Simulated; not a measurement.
# Mg4Cd: one candidate of a structure search, part 4 of 4

Where does this trial cell of Mg4Cd go when cell and atoms are let free, and does the end survive a random kick?

DFT PBE, scalar-relativistic, plane waves, PAW.

## 7. Relaxation on the finer mesh (after the kick)

The input, input.yaml:

```yaml
crystal:
  lattice:
    - [2.3733004525, -5.5416576108, 0.0]
    - [2.3733004525, 5.5416576108, 0.0]
    - [0.0, 0.0, 4.6876721817]
  atoms:
    - { symbol: Mg, position: [0.1521290145, 0.8478709855, 0.0] }
    - { symbol: Mg, position: [0.3462950658, 0.6537049342, 0.5] }
    - { symbol: Mg, position: [0.8478709855, 0.1521290145, 0.0] }
    - { symbol: Mg, position: [0.6537049342, 0.3462950658, 0.5] }
    - { symbol: Cd, position: [0.0, 0.0, 0.5] }
basis:
  ecutwfc: 420
kpoints:
  mp_grid: { grid: [10, 10, 8] }
hamiltonian:
  xc: pbe
scf:
  occupations: { method: gaussian, width: 0.1 }
output:
  forces: true
  stress: true
  eigenvalues: true
relax:
  adjacent_minimum: "off"
  f_tol: 0.01
  max_steps: 80
  cell: { stress_tol: 0.05 }
```

Command:

```console
dft run input.yaml --threads 1 --pin off --max-ram 3072MiB --backend cpu --events-out ev --progress --plain --runs-dir out
```

The program printed:

```text
Warning: RAYON_NUM_THREADS=1 ignored (pool sized by the plan → 1); use --threads N
Engine: dft, x86_64-unknown-linux-gnu
Pseudopotentials: kind: paw
Pseudopotential: Mg, paw, valence charge 10, recommended cutoff 420 eV (normal), Mg.paw
Pseudopotential: Cd, paw, valence charge 20, recommended cutoff 420 eV (normal), Cd.paw
Functional definition: PBE
  parameter kappa = 0.804
  parameter beta = 0.06672455060314922
  exchange = pbe_x(kappa = kappa, mu = beta*pi^2/3)
  correlation = pbe_c(beta = beta)
Crystal: 5 atoms, lattice volume = 123.305 Å³
Basis set: ecut = 420 eV, 2375 PW (Γ), exchange–correlation on 90×90×64 points (8 copies of the dense FFT grid, shifted against one another)
Bands: 36, of which v1, the nominal top of the filled ones, is band 30 counted from 1 (29 counted from 0)
Symmetry: 8 space group operations
Space group: Cmmm (ITA 65), of the structure as read, at distance tolerance 5.0e-5 Å
k-points: 155 of 800
Non-local potential: Mg, projectors of the file, l = 0: 3, l = 1: 2, l = 2: 1
Non-local potential: Cd, projectors of the file, l = 0: 3, l = 1: 2, l = 2: 2, l = 3: 1
PAW form: soft (Blöchl's): semilocal exchange-correlation on the pseudo side does not see the compensation charge
PAW one-centre angular grid: Mg, 110 points (default); XC on 64 Gauss nodes
PAW one-centre angular grid: Cd, 590 points (default); XC on 64 Gauss nodes
Initial density: superposition of atomic densities (neutral atoms: chi_scale 0, normalization atom), corrected by the library's trained network
Initial wavefunctions: pseudopotential atomic-orbital guess
Functional: x = pbe(κ = 0.804, μ = 0.2195149727645171), c = pbe(β = 0.06672455060314922)
SCF iter   1: F=—  HF=-15949.516035 eV  |F-HF|=—  |Δ(HF+E_count)|=         —  Δρ=1.34e-3  dr2=6.51e-3  ethr=1.77e-3  ⟨swp⟩=7.3  Hψ=22071  notcnv=0  defer=1
preconditioner: auto → LDOS  [metal: Δε(μ)=0.007 eV  Ē_g=8.499 eV  σ=0.100 eV  W_gap=0.04  n_scr=26 (ndim 8)  ℏωp=15.0 eV  f_vac=0.014  D(μ)=1.81/eV (n_scr^D=8)  β→1.0]
SCF iter   2: F=—  HF=-15949.514722 eV  |F-HF|=—  |Δ(HF+E_count)|=   1.31e-3  Δρ=4.54e-4  dr2=3.40e-4  ethr=1.09e-5  ⟨swp⟩=2.0  Hψ=8320  notcnv=0  defer=2
SCF iter   3: F=—  HF=-15949.514788 eV  |F-HF|=—  |Δ(HF+E_count)|=   6.62e-5  Δρ=1.03e-4  dr2=3.18e-5  ethr=5.67e-7  ⟨swp⟩=2.0  Hψ=7405  notcnv=0  defer=2
SCF iter   4: F=—  HF=-15949.514855 eV  |F-HF|=—  |Δ(HF+E_count)|=   6.72e-5  Δρ=3.51e-5  dr2=2.75e-6  ethr=5.29e-8  ⟨swp⟩=2.5  Hψ=7029  notcnv=0  defer=2
SCF iter   5: F=—  HF=-15949.514854 eV  |F-HF|=—  |Δ(HF+E_count)|=   6.14e-7  Δρ=2.21e-5  dr2=4.28e-7  ethr=4.59e-9  ⟨swp⟩=2.1  Hψ=9258  notcnv=0  defer=2
SCF iter   6: F=-15949.514854 eV  HF=-15949.514854 eV  |F-HF|=6.97e-10  |Δ(HF+E_count)|=   1.33e-7  Δρ=2.20e-6  dr2=8.22e-9  ethr=1.67e-10  ⟨swp⟩=8.1  Hψ=23824  notcnv=0
SCF 1 converged in 6 iterations: F = -15949.514854 eV  dr2 = 8.22e-9
relax step   1: F+E_penalty+E_count = -15949.51485428 eV  Δ(F+E_penalty+E_count) = +0.000e0 eV  max|allowed force component| = 8.092e-3 eV/Å  Δτ_max = 0.0000 Å  P = -0.038 GPa  Ω = 123.305 Å³  (6 SCF iters, dr2 threshold 1.00e-7 eV, accepted)
Crystal: 5 atoms, lattice volume = 123.135 Å³
Basis set: ecut = 420 eV, 2383 PW (Γ), exchange–correlation on 90×90×64 points (8 copies of the dense FFT grid, shifted against one another)
Initial density: handed on by an earlier stage of this run
Initial wavefunctions: those handed on with the density
iter 1 solved again at ethr=9.75e-7 eV; its pass at ethr=3.10e-3 eV (dr2=5.85e-4 eV) is discarded
SCF iter   1: F=—  HF=-15949.526192 eV  |F-HF|=—  |Δ(HF+E_count)|=         —  Δρ=5.41e-4  dr2=5.60e-4  ethr=9.75e-7  ⟨swp⟩=2.2  Hψ=30101  notcnv=0
preconditioner: auto → LDOS  [metal: Δε(μ)=0.002 eV  Ē_g=8.517 eV  σ=0.100 eV  W_gap=0.01  n_scr=26 (ndim 8)  ℏωp=15.0 eV  f_vac=0.013  D(μ)=1.68/eV (n_scr^D=8)  β→1.0]
SCF iter   2: F=—  HF=-15949.526138 eV  |F-HF|=—  |Δ(HF+E_count)|=   5.40e-5  Δρ=2.41e-4  dr2=7.45e-5  ethr=9.34e-7  ⟨swp⟩=2.0  Hψ=9439  notcnv=0
SCF iter   3: F=—  HF=-15949.526235 eV  |F-HF|=—  |Δ(HF+E_count)|=   9.72e-5  Δρ=1.83e-4  dr2=3.15e-5  ethr=1.24e-7  ⟨swp⟩=2.0  Hψ=10223  notcnv=0
SCF iter   4: F=—  HF=-15949.526225 eV  |F-HF|=—  |Δ(HF+E_count)|=   9.96e-6  Δρ=2.05e-5  dr2=9.15e-7  ethr=5.25e-8  ⟨swp⟩=2.0  Hψ=9564  notcnv=0
SCF iter   5: F=-15949.526225 eV  HF=-15949.526225 eV  |F-HF|=3.15e-10  |Δ(HF+E_count)|=   4.31e-8  Δρ=5.71e-6  dr2=4.20e-8  ethr=8.33e-10  ⟨swp⟩=5.5  Hψ=21238  notcnv=0
SCF 2 converged in 5 iterations: F = -15949.526225 eV  dr2 = 4.20e-8
relax step   2: F+E_penalty+E_count = -15949.52622479 eV  Δ(F+E_penalty+E_count) = -1.137e-2 eV  max|allowed force component| = 2.825e-2 eV/Å  Δτ_max = 0.0027 Å  P = -0.004 GPa  Ω = 123.135 Å³  energy of the carried Pulay correction = +1.260e-5 eV  (5 SCF iters, dr2 threshold 5.00e-7 eV, accepted)
Crystal: 5 atoms, lattice volume = 123.648 Å³
Basis set: ecut = 420 eV, 2399 PW (Γ), exchange–correlation on 90×90×64 points (8 copies of the dense FFT grid, shifted against one another)
iter 1 solved again at ethr=1.91e-5 eV; its pass at ethr=3.10e-3 eV (dr2=1.15e-2 eV) is discarded
SCF iter   1: F=—  HF=-15949.523322 eV  |F-HF|=—  |Δ(HF+E_count)|=         —  Δρ=1.89e-3  dr2=1.14e-2  ethr=1.91e-5  ⟨swp⟩=2.0  Hψ=27079  notcnv=0
preconditioner: auto → LDOS  [metal: Δε(μ)=0.004 eV  Ē_g=8.546 eV  σ=0.100 eV  W_gap=0.02  n_scr=26 (ndim 8)  ℏωp=14.9 eV  f_vac=0.013  D(μ)=1.77/eV (n_scr^D=8)  β→1.0]
SCF iter   2: F=—  HF=-15949.520870 eV  |F-HF|=—  |Δ(HF+E_count)|=   2.45e-3  Δρ=7.47e-4  dr2=1.25e-3  ethr=1.89e-5  ⟨swp⟩=2.0  Hψ=7773  notcnv=0
SCF iter   3: F=—  HF=-15949.520713 eV  |F-HF|=—  |Δ(HF+E_count)|=   1.56e-4  Δρ=2.96e-4  dr2=8.93e-5  ethr=2.08e-6  ⟨swp⟩=2.0  Hψ=7758  notcnv=0
SCF iter   4: F=—  HF=-15949.520874 eV  |F-HF|=—  |Δ(HF+E_count)|=   1.61e-4  Δρ=2.04e-4  dr2=4.22e-5  ethr=1.49e-7  ⟨swp⟩=2.0  Hψ=10217  notcnv=0
SCF iter   5: F=—  HF=-15949.520862 eV  |F-HF|=—  |Δ(HF+E_count)|=   1.19e-5  Δρ=4.16e-5  dr2=1.83e-6  ethr=7.03e-8  ⟨swp⟩=2.0  Hψ=8799  notcnv=0
SCF iter   6: F=-15949.520862 eV  HF=-15949.520862 eV  |F-HF|=1.28e-8  |Δ(HF+E_count)|=   2.76e-7  Δρ=4.91e-6  dr2=2.16e-8  ethr=8.25e-10  ⟨swp⟩=6.8  Hψ=22013  notcnv=0
SCF 3 converged in 6 iterations: F = -15949.520862 eV  dr2 = 2.16e-8
relax step   3: F+E_penalty+E_count = -15949.52086218 eV  Δ(F+E_penalty+E_count) = +5.363e-3 eV  max|allowed force component| = 1.806e-1 eV/Å  Δτ_max = 0.0627 Å  P = -0.123 GPa  Ω = 123.648 Å³  energy of the carried Pulay correction = -3.644e-5 eV  (6 SCF iters, dr2 threshold 4.95e-7 eV, rejected (line search))
Crystal: 5 atoms, lattice volume = 122.836 Å³
Basis set: ecut = 420 eV, 2379 PW (Γ), exchange–correlation on 90×90×64 points (8 copies of the dense FFT grid, shifted against one another)
iter 1 solved again at ethr=1.23e-5 eV; its pass at ethr=3.10e-3 eV (dr2=7.37e-3 eV) is discarded
SCF iter   1: F=—  HF=-15949.533352 eV  |F-HF|=—  |Δ(HF+E_count)|=         —  Δρ=1.37e-3  dr2=7.24e-3  ethr=1.23e-5  ⟨swp⟩=2.0  Hψ=26784  notcnv=0
preconditioner: auto → LDOS  [metal: Δε(μ)=0.037 eV  Ē_g=8.505 eV  σ=0.100 eV  W_gap=0.20  n_scr=26 (ndim 8)  ℏωp=15.0 eV  f_vac=0.014  D(μ)=1.68/eV (n_scr^D=8)  β→1.0]
SCF iter   2: F=—  HF=-15949.531776 eV  |F-HF|=—  |Δ(HF+E_count)|=   1.58e-3  Δρ=5.26e-4  dr2=8.66e-4  ethr=1.21e-5  ⟨swp⟩=2.0  Hψ=7745  notcnv=0
SCF iter   3: F=—  HF=-15949.531625 eV  |F-HF|=—  |Δ(HF+E_count)|=   1.51e-4  Δρ=8.33e-5  dr2=1.33e-5  ethr=1.44e-6  ⟨swp⟩=2.0  Hψ=6349  notcnv=0
SCF iter   4: F=—  HF=-15949.531762 eV  |F-HF|=—  |Δ(HF+E_count)|=   1.38e-4  Δρ=1.56e-5  dr2=3.45e-7  ethr=2.22e-8  ⟨swp⟩=2.0  Hψ=7726  notcnv=0
SCF iter   5: F=—  HF=-15949.531771 eV  |F-HF|=—  |Δ(HF+E_count)|=   8.39e-6  Δρ=3.95e-6  dr2=1.36e-8  ethr=5.74e-10  ⟨swp⟩=2.6  Hψ=8719  notcnv=0
SCF iter   6: F=—  HF=-15949.531771 eV  |F-HF|=—  |Δ(HF+E_count)|=   6.63e-9  Δρ=3.34e-6  dr2=1.03e-8  ethr=2.26e-11  ⟨swp⟩=2.0  Hψ=10225  notcnv=0
SCF iter   7: F=—  HF=-15949.531771 eV  |F-HF|=—  |Δ(HF+E_count)|=   3.41e-9  Δρ=3.33e-7  dr2=9.31e-11  ethr=1.71e-11  ⟨swp⟩=2.0  Hψ=9788  notcnv=0
SCF iter   8: F=-15949.531771 eV  HF=-15949.531771 eV  |F-HF|=1.82e-12  |Δ(HF+E_count)|=  9.82e-11  Δρ=6.75e-8  dr2=3.77e-12  ethr=1.00e-12  ⟨swp⟩=4.2  Hψ=17364  notcnv=0
SCF 4 converged in 8 iterations: F = -15949.531771 eV  dr2 = 3.77e-12
relax step   4: F+E_penalty+E_count = -15949.53177082 eV  Δ(F+E_penalty+E_count) = -5.546e-3 eV  max|allowed force component| = 7.228e-3 eV/Å  Δτ_max = 0.0120 Å  P = +0.074 GPa  Ω = 122.836 Å³  energy of the carried Pulay correction = +3.671e-5 eV  (8 SCF iters, accepted)
Crystal: 5 atoms, lattice volume = 123.331 Å³
iter 1 solved again at ethr=5.64e-7 eV; its pass at ethr=3.10e-3 eV (dr2=3.38e-4 eV) is discarded
SCF iter   1: F=—  HF=-15949.532068 eV  |F-HF|=—  |Δ(HF+E_count)|=         —  Δρ=2.75e-4  dr2=2.41e-4  ethr=5.64e-7  ⟨swp⟩=3.0  Hψ=25786  notcnv=0
preconditioner: auto → LDOS  [metal: Δε(μ)=0.002 eV  Ē_g=8.525 eV  σ=0.100 eV  W_gap=0.01  n_scr=26 (ndim 8)  ℏωp=15.0 eV  f_vac=0.014  D(μ)=1.73/eV (n_scr^D=8)  β→1.0]
SCF iter   2: F=—  HF=-15949.532039 eV  |F-HF|=—  |Δ(HF+E_count)|=   2.90e-5  Δρ=2.77e-4  dr2=8.85e-5  ethr=4.01e-7  ⟨swp⟩=2.0  Hψ=9456  notcnv=0
SCF iter   3: F=—  HF=-15949.532179 eV  |F-HF|=—  |Δ(HF+E_count)|=   1.40e-4  Δρ=1.02e-4  dr2=1.04e-5  ethr=1.48e-7  ⟨swp⟩=2.0  Hψ=10211  notcnv=0
SCF iter   4: F=—  HF=-15949.532172 eV  |F-HF|=—  |Δ(HF+E_count)|=   6.64e-6  Δρ=1.25e-5  dr2=2.06e-7  ethr=1.74e-8  ⟨swp⟩=2.4  Hψ=9618  notcnv=0
SCF iter   5: F=-15949.532172 eV  HF=-15949.532172 eV  |F-HF|=3.46e-9  |Δ(HF+E_count)|=   5.10e-8  Δρ=2.19e-6  dr2=4.49e-9  ethr=1.43e-10  ⟨swp⟩=5.0  Hψ=19481  notcnv=0
SCF 5 converged in 5 iterations: F = -15949.532172 eV  dr2 = 4.49e-9
relax step   5: F+E_penalty+E_count = -15949.53217196 eV  Δ(F+E_penalty+E_count) = -4.011e-4 eV  max|allowed force component| = 5.137e-3 eV/Å  Δτ_max = 0.0019 Å  P = -0.068 GPa  Ω = 123.331 Å³  energy of the carried Pulay correction = -7.046e-6 eV  (5 SCF iters, dr2 threshold 8.56e-8 eV, accepted)
Crystal: 5 atoms, lattice volume = 123.108 Å³
Basis set: ecut = 420 eV, 2371 PW (Γ), exchange–correlation on 90×90×64 points (8 copies of the dense FFT grid, shifted against one another)
iter 1 solved again at ethr=2.79e-8 eV; its pass at ethr=3.10e-3 eV (dr2=1.67e-5 eV) is discarded
SCF iter   1: F=—  HF=-15949.532091 eV  |F-HF|=—  |Δ(HF+E_count)|=         —  Δρ=1.05e-4  dr2=1.85e-5  ethr=2.79e-8  ⟨swp⟩=2.9  Hψ=25376  notcnv=0
preconditioner: auto → LDOS  [metal: Δε(μ)=0.010 eV  Ē_g=8.521 eV  σ=0.100 eV  W_gap=0.06  n_scr=26 (ndim 8)  ℏωp=15.0 eV  f_vac=0.014  D(μ)=1.74/eV (n_scr^D=8)  β→1.0]
SCF iter   2: F=—  HF=-15949.532283 eV  |F-HF|=—  |Δ(HF+E_count)|=   1.92e-4  Δρ=1.53e-4  dr2=2.30e-5  ethr=2.79e-8  ⟨swp⟩=2.0  Hψ=10232  notcnv=0
SCF iter   3: F=—  HF=-15949.532249 eV  |F-HF|=—  |Δ(HF+E_count)|=   3.37e-5  Δρ=2.45e-5  dr2=4.90e-7  ethr=2.79e-8  ⟨swp⟩=2.0  Hψ=10192  notcnv=0
SCF iter   4: F=—  HF=-15949.532253 eV  |F-HF|=—  |Δ(HF+E_count)|=   3.47e-6  Δρ=1.82e-6  dr2=4.10e-9  ethr=2.67e-11  ⟨swp⟩=3.5  Hψ=22341  notcnv=0
SCF iter   5: F=-15949.532253 eV  HF=-15949.532253 eV  |F-HF|=1.16e-10  |Δ(HF+E_count)|=   1.70e-9  Δρ=5.29e-7  dr2=1.88e-10  ethr=6.83e-12  ⟨swp⟩=2.0  Hψ=20415  notcnv=0
SCF 6 converged in 5 iterations: F = -15949.532253 eV  dr2 = 1.88e-10
relax step   6: F+E_penalty+E_count = -15949.53225283 eV  Δ(F+E_penalty+E_count) = -8.087e-5 eV  max|allowed force component| = 3.301e-4 eV/Å  Δτ_max = 0.0012 Å  P = -0.005 GPa  Ω = 123.108 Å³  energy of the carried Pulay correction = +1.227e-5 eV  (5 SCF iters, dr2 threshold 1.60e-8 eV, accepted)
Basis set: ecut = 420 eV, 2371 PW (Γ), exchange–correlation on 80×80×72 points (8 copies of the dense FFT grid, shifted against one another)
Initial wavefunctions: pseudopotential atomic-orbital guess (no wavefunctions were taken with the density)
iter 1 solved again at ethr=4.00e-8 eV; its pass at ethr=3.10e-3 eV (dr2=2.40e-5 eV) is discarded
SCF iter   1: F=—  HF=-15949.532224 eV  |F-HF|=—  |Δ(HF+E_count)|=         —  Δρ=5.19e-5  dr2=2.67e-7  ethr=4.00e-8  ⟨swp⟩=3.8  Hψ=35652  notcnv=0
preconditioner: auto → LDOS  [metal: Δε(μ)=0.009 eV  Ē_g=8.524 eV  σ=0.100 eV  W_gap=0.05  n_scr=26 (ndim 8)  ℏωp=15.0 eV  f_vac=0.014  D(μ)=1.74/eV (n_scr^D=8)  β→1.0]
SCF iter   2: F=—  HF=-15949.532229 eV  |F-HF|=—  |Δ(HF+E_count)|=   4.92e-6  Δρ=3.58e-6  dr2=6.91e-9  ethr=4.45e-10  ⟨swp⟩=2.0  Hψ=10227  notcnv=0
SCF iter   3: F=—  HF=-15949.532229 eV  |F-HF|=—  |Δ(HF+E_count)|=   1.80e-9  Δρ=1.43e-6  dr2=1.83e-9  ethr=1.15e-11  ⟨swp⟩=2.0  Hψ=10219  notcnv=0
SCF iter   4: F=—  HF=-15949.532229 eV  |F-HF|=—  |Δ(HF+E_count)|=  3.38e-10  Δρ=6.00e-7  dr2=3.26e-10  ethr=3.05e-12  ⟨swp⟩=2.0  Hψ=10177  notcnv=0
SCF iter   5: F=-15949.532229 eV  HF=-15949.532229 eV  |F-HF|=1.82e-11  |Δ(HF+E_count)|=  4.00e-11  Δρ=1.48e-7  dr2=1.96e-11  ethr=1.00e-12  ⟨swp⟩=3.5  Hψ=18999  notcnv=0
SCF 7 converged in 5 iterations: F = -15949.532229 eV  dr2 = 1.96e-11
relax step   7: F+E_penalty+E_count = -15949.53222857 eV  Δ(F+E_penalty+E_count) = +2.426e-5 eV  max|allowed force component| = 3.288e-4 eV/Å  Δτ_max = 0.0000 Å  P = -0.006 GPa  Ω = 123.108 Å³  stress off target by 9.75e-3 GPa  SCF on the basis re-selected at this cell (its energy is not comparable with the rows above)  (5 SCF iters)
basis re-selected at this cell: Δ(F+E_penalty+E_count) = +2.426e-5 eV, ΔP = -0.000 GPa vs the last step (what re-selecting the basis moved, of the pressure what is left beyond the Pulay correction that the steps carried, after the strain that the cell walked since its last selection, with what the two solves' SCF thresholds leave and, on support functions, any second-order correction that the steps lacked; it is no measure of the basis error at this ecutwfc). The dense FFT grid was sized anew with the basis: this SCF ran on 40×40×36 points, the steps before it on 45×45×32, so part of this shift can come from that change (see relax.cell in the input reference). This SCF's stress stands 9.75e-3 GPa from its target on what of the cell is left free (relax.cell.stress_tol is 5.00e-2 GPa) and its largest allowed force component is 3.29e-4 eV/Å (relax.f_tol is 1.00e-2 eV/Å): within both
SCF converged after 5 iterations
Free energy (F): -15949.532229 eV
Harris-Foulkes:  -15949.532229 eV  (|F-HF|=1.82e-11)
Internal energy: -15949.523538 eV  (E = F + TS)
E sigma→0 (E₀):  -15949.527883 eV
Entropy (-TS):   -0.008691 eV (-1.738 meV/atom)
Fermi energy:    6.406494 eV
--- Per-component energies (eV) ---
  E_band       = -1958.010451
  E_kinetic    = 803.493758
  E_local      = -10656.651729  (includes V_loc(G=0)·N_el)
  E_nonlocal   = 413.150065
  E_hartree    = 4250.048613
  E_xc         = -290.940203
  E_vxc        = -369.039894  (∫ρ·V_xc dr)
  E_paw        = -5250.598094  (= ΣΔE_a)
  E_vpaw       = -649.060285  (= ΣTr[D̂ρ^β])
  E_aug_tail   = -0.000001  (compensation charges beyond the density's cutoff)
  E_ewald      = -5218.025947
  E_smearing   = -0.008691  (= −TS)
  E_closure    = 0.000000  (closes the sum)
  Σ components = -15949.532229   (vs F -15949.532229, Δ=0.00e0)
--- Forces (eV/Å), atoms counted from 1 ---
  atom   1  Mg     0.00000000    -0.00011871     0.00000000
  atom   2  Mg     0.00000000    -0.00032884     0.00000000
  atom   3  Mg     0.00000000     0.00011871     0.00000000
  atom   4  Mg     0.00000000     0.00032884     0.00000000
  atom   5  Cd     0.00000000     0.00000000     0.00000000
  max |Σ_I F_I| component: 5.42e-20 eV/Å
--- Stress (GPa, compression-positive) ---
       -0.001452       0.000000       0.000000
        0.000000      -0.009751       0.000000
        0.000000       0.000000      -0.005593
  P = ⅓ Tr σ = -0.0056 GPa (-0.056 kbar)
--- Band table (eV; the first three rows and the last of 155) ---
  k-point 0: bands = ["-96.5915", "-69.7255", "-69.7240", "-69.5746", "-69.5733", "-57.6275", "-57.6235", "-57.6204", "-36.4875", "-36.4871", "-36.4845", "-36.4752", "-36.4750", "-36.4650", "-36.3427", "-36.3353", "-36.3291", "-36.3221", "-36.3205", "-36.3156", "-2.5781", "-2.5115", "-2.4988", "-2.4436", "-2.3847", "-0.5909", "4.4674", "4.8159", "5.6891", "7.0470", "7.0679", "7.1613", "7.9343", "8.5985", "10.3550", "11.3533"]
  k-point 1: bands = ["-96.5915", "-69.7255", "-69.7240", "-69.5746", "-69.5733", "-57.6275", "-57.6235", "-57.6204", "-36.4875", "-36.4871", "-36.4845", "-36.4752", "-36.4750", "-36.4650", "-36.3428", "-36.3353", "-36.3291", "-36.3222", "-36.3205", "-36.3156", "-2.5713", "-2.5112", "-2.5029", "-2.4410", "-2.3872", "-0.4938", "4.2836", "4.9135", "5.0398", "7.1319", "7.2498", "8.0151", "8.1659", "8.5792", "9.5469", "10.4130"]
  k-point 2: bands = ["-96.5915", "-69.7255", "-69.7240", "-69.5746", "-69.5733", "-57.6275", "-57.6235", "-57.6204", "-36.4875", "-36.4870", "-36.4846", "-36.4751", "-36.4751", "-36.4650", "-36.3428", "-36.3353", "-36.3291", "-36.3223", "-36.3204", "-36.3156", "-2.5560", "-2.5127", "-2.5103", "-2.4340", "-2.3932", "-0.2077", "3.3027", "5.0657", "5.1898", "7.3677", "7.5158", "7.9714", "8.1897", "9.1800", "9.3669", "9.9280"]
  k-point 154: bands = ["-96.5915", "-69.7252", "-69.7243", "-69.5742", "-69.5737", "-57.6275", "-57.6235", "-57.6204", "-36.4865", "-36.4851", "-36.4823", "-36.4804", "-36.4754", "-36.4645", "-36.3435", "-36.3347", "-36.3228", "-36.3218", "-36.3218", "-36.3211", "-2.5448", "-2.5384", "-2.5007", "-2.4029", "-2.4012", "1.5256", "2.2598", "2.9966", "3.3221", "6.7553", "8.1240", "8.3913", "8.6867", "11.3516", "11.6641", "12.5743"]
--- Relaxed structure (6 steps of the walk, 5 accepted, 1 SCFs on fresh bases) ---
  F+E_penalty+E_count = -15949.53222857 eV   max|allowed force component| = 3.288e-4 eV/Å   (the final SCF, on the basis selected at the relaxed cell)
  cell:  # Å, volume = 123.1085 Å³
    - [2.3873985483134637, -5.362215979539088, 0.0]
    - [2.3873985483134637, 5.362215979539088, 0.0]
    - [0.0, 0.0, 4.808269024174652]
  atoms:
    - { symbol: Mg, position: [0.1505719619418847, 0.8494280380581151, 0.0] }
    - { symbol: Mg, position: [0.34526180972278087, 0.6547381902772191, 0.49999999999999994] }
    - { symbol: Mg, position: [0.8494280380581151, 0.1505719619418847, 0.0] }
    - { symbol: Mg, position: [0.6547381902772191, 0.34526180972278087, 0.49999999999999994] }
    - { symbol: Cd, position: [1.271697859395262e-20, -1.2716978593952466e-20, 0.49999999999999994] }
```

It took 87 s on 1 thread of AMD EPYC 9R45 (Zen 5), shared host; peak memory 0.77 GiB.

Step by step:

```
step  energy from step 1 (eV/cell)  largest force component (eV/Å)  pressure (GPa)  volume (Å³)
   1                        0.0000                          0.0081           -0.04       123.30
   2                       -0.0114                          0.0283            0.00       123.14
   3                       -0.0060                          0.1806           -0.12       123.65
   4                       -0.0169                          0.0072            0.07       122.84
   5                       -0.0173                          0.0051           -0.07       123.33
   6                       -0.0174                          0.0003           -0.01       123.11
   7                       -0.0174                          0.0003           -0.01       123.11
```

Step 1 is the start. Step 7 repeats the geometry before it on a plane-wave basis chosen anew for that cell, so its energy need not be comparable with the rows above. Step 3 was tried and not accepted.

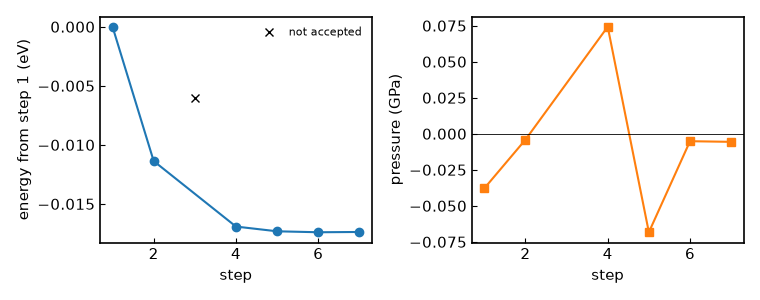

Energy and pressure along the relaxation.

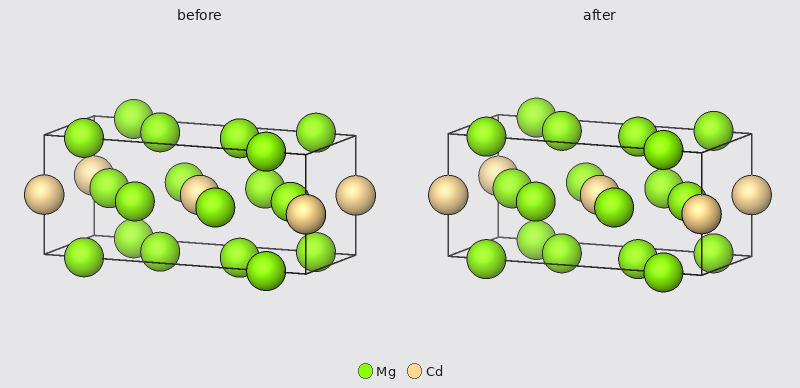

The structure before (left) and after (right) the relaxation, drawn at the same scale.

Lengths and angles in the start's conventional setting:

|  | before | after | change |
| --- | --- | --- | --- |
| a (Å) | 4.747 | 4.775 | +0.6 % |
| b (Å) | 11.083 | 10.724 | -3.2 % |
| c (Å) | 4.688 | 4.808 | +2.6 % |
| volume (Å³/atom) | 24.66 | 24.62 | -0.2 % |
| shortest distance (Å) | 2.887 | 2.896 | +0.3 % |
| space group (0.01 Å) | Cmmm | Cmmm | same |

Forces and stress were held to the start's 8 operations: a distortion of lower symmetry was not tested.

## 8. Outcome

The summary covers parts 1 to 4.

| quantity | value |
| --- | --- |
| symmetry at the first end (tolerance 0.05 Å) | space group Cmmm (No. 65) |
| conventional cell | a = 4.811 Å, b = 10.531 Å, c = 4.856 Å, α = 90.00°, β = 90.00°, γ = 90.00° |
| volume | 24.61 Å³/atom |
| energy over the elements | +0.03 eV/atom |
| gap on the mesh | none (metal) |

What this shows: The space group Cmmm (No. 65) is kept, at nearly the size of the first guess. The formation energy of this structure is too near zero to say whether it is bound against the elements. It survived the kick, though modes of other wave vectors, which need another repeat, weren't probed.
